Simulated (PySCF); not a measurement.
# CHBrCl2 (SMILES ClC(Cl)Br): levels of theory compared

Aim: a comparison of 5 runs (B2PLYP/6-31G*, M06-2X/6-31G*, SVWN5/6-31G*, wB97X/6-31G*, CCSD(T)/6-31G*) of CHBrCl2. The job is set up through a Python script.

Program for the calculation: PySCF 2.14.0.

3 further runs of the same task are left out: 3 set aside as unsound or not needed.

### Step 1. The system as given

CHBrCl2: 5 atoms, total charge 0, spin state singlet. SMILES: `ClC(Cl)Br`. The C2–Cl3 distance was set to 2.280 Å, away from the relaxed value.

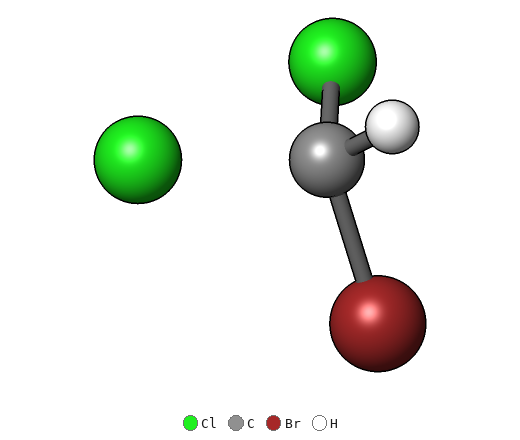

The structure, seen from a chosen angle (chlorine green, carbon grey, bromine red, hydrogen white).

### Step 2. A single-point energy at B2PLYP/6-31G(d) (spherical functions) (run 1)

calc.py reads:

```python
from pyscf import gto, dft, mp

mol = gto.M(
    atom='''
Cl  -0.885949   0.550654   1.708844
C   -0.260669   0.482504   0.071764
Cl   1.215390  -1.235370  -0.189200
Br  -1.694129   0.377644  -1.222256
H    0.262801   1.410334  -0.128266
''',
    max_memory=1860,
    charge=0,
    basis='6-31g*',
    verbose=4,
)

mf = dft.RKS(mol, xc='0.53*HF + 0.47*B88, 0.73*LYP')
mf.grids.level = 5
mf.conv_tol = 1e-10
mf.kernel()
if not mf.converged:
    mf = mf.newton().run(mf.mo_coeff, mf.mo_occ)

pt = mp.MP2(mf, frozen=20).run()
e_final = mf.e_tot + 0.27 * pt.e_corr
print('PT2 part  %.8f' % (0.27 * pt.e_corr))
print('E = %.10f Eh' % e_final)
```

Run with:

```
$ OMP_NUM_THREADS=1 python calc.py
```

Standard output:

```text
PySCF version 2.14.0

[... 79 lines left out ...]
converged SCF energy = -3531.90196184545
[... 1 line left out ...]
******** <class 'pyscf.mp.mp2.RMP2'> ********
nocc = 18, nmo = 64
frozen orbitals 20
E(RMP2) = -3532.6952521444  E_corr = -0.793290298955662
E(SCS-RMP2) = -3532.65894046207  E_corr = -0.756978616625331
E_corr(same-spin) = -0.224965087063228
E_corr(oppo-spin) = -0.568325211892435
PT2 part  -0.21418838
E = -3532.1161502262 Eh
```

Wall time 20 s (1 thread of Arm Neoverse V1, shared host); peak memory 0.44 GiB.

### Step 3. A single-point energy at M06-2X/6-31G(d) (spherical functions) (run 2)

input.py reads:

```python
from pyscf import gto, dft

mol = gto.Mole()
mol.atom = '''
Cl  -0.885949   0.550654   1.708844
C   -0.260669   0.482504   0.071764
Cl   1.215390  -1.235370  -0.189200
Br  -1.694129   0.377644  -1.222256
H    0.262801   1.410334  -0.128266
'''
mol.basis = '6-31g*'
mol.verbose = 4
mol.max_memory = 1860
mol.build()

mf = dft.RKS(mol)
mf.xc = 'm06-2x'
mf.grids.level = 5
mf.conv_tol = 1e-10
mf.kernel()
if not mf.converged:
    mf = mf.newton().run(mf.mo_coeff, mf.mo_occ)

e_final = mf.e_tot
print('E = %.10f Eh' % e_final)
```

Run with:

```
$ OMP_NUM_THREADS=1 python input.py
```

Standard output:

```text
PySCF version 2.14.0

[... 78 lines left out ...]
converged SCF energy = -3532.81685808829
E = -3532.8168580883 Eh
```

Wall time 34 s (1 thread of Arm Neoverse V1, shared host); peak memory 0.44 GiB.

Runs 3 to 4 aren't shown in full; the table further down has their settings and results.

### Step 4. A single-point energy at CCSD(T)/6-31G(d) (spherical functions) (run 5)

calc.py reads:

```python
from pyscf import gto, cc

mol = gto.Mole()
mol.atom = '''
Cl    -0.885949     0.550654     1.708844
C     -0.260669     0.482504     0.071764
Cl     1.215390    -1.235370    -0.189200
Br    -1.694129     0.377644    -1.222256
H      0.262801     1.410334    -0.128266
'''
mol.max_memory = 1860
mol.charge = 0
mol.basis = '6-31g*'
mol.verbose = 4
mol.build()

mf = mol.RHF()
mf.conv_tol = 1e-10
mf.kernel()
if not mf.converged:
    mf = mf.newton().run(mf.mo_coeff, mf.mo_occ)

mycc = cc.CCSD(mf, frozen=20)
mycc.kernel()
e_t = mycc.ccsd_t()
e_final = mycc.e_tot + e_t
print('Final energy', e_final)
```

Run with:

```
$ OMP_NUM_THREADS=1 python calc.py
```

Standard output:

```text
PySCF version 2.14.0

[... 65 lines left out ...]
converged SCF energy = -3529.42748817171
[... 12 lines left out ...]
Init t2, MP2 energy = -3530.07740039277  E_corr(MP2) -0.649912221058656
[... 12 lines left out ...]
CCSD converged
[... 2 lines left out ...]
Final energy -3530.1288658174726
```

It took 27 s on 1 thread of Arm Neoverse V1, shared host; peak memory 0.34 GiB.

### Step 5. All runs side by side

```
run                                 level  frozen core orbitals  integration grid   energy (Eh)  dipole moment (D) of the reference  HOMO energy (eV)  LUMO energy (eV)  wall time
  1   B2PLYP/6-31G* (spherical functions)                    20                 5  -3532.116150                                2.68             -9.78             -2.33       20 s
  2   M06-2X/6-31G* (spherical functions)                     –                 5  -3532.816858                                2.57             -9.95             -2.79       34 s
  3    SVWN5/6-31G* (spherical functions)                     –                 5  -3525.984876                                2.70             -7.15             -4.58       11 s
  4    wB97X/6-31G* (spherical functions)                     –                 5  -3532.857149                                2.67            -11.03             -1.59       41 s
  5  CCSD(T)/6-31G* (spherical functions)                    20                 –  -3530.128866                                2.85            -11.65             -0.02       27 s
```

### Step 6. Summary of results

| quantity | value |
| --- | --- |
| run 5: total energy | -3530.12887 Eh |
| run 5: dipole moment (Hartree–Fock density) | 2.85 D |
| run 5: HOMO energy (Hartree–Fock orbitals) | -11.65 eV |
| run 5: LUMO energy (Hartree–Fock orbitals) | -0.02 eV |
| run 5: HOMO–LUMO gap (Hartree–Fock orbitals) | 11.63 eV |
| run 5: correlation energy (20 core orbitals frozen) | -701.4 mEh |
| run 5: (T) correction | -21.70 mEh |
| run 5: T1 diagnostic | 0.012 |

In words: Over runs 1, 2, 3, 4 the dipole moment (its size) runs from 2.57 D (M06-2X/6-31G*) to 2.70 D (SVWN5/6-31G*). Over runs 1, 2, 3, 4 the HOMO–LUMO gap runs from 2.57 eV (SVWN5/6-31G*) to 9.44 eV (wB97X/6-31G*). Totals of different functionals can't be ranked against each other. All runs together took 2.2 min, the longest 41 s.
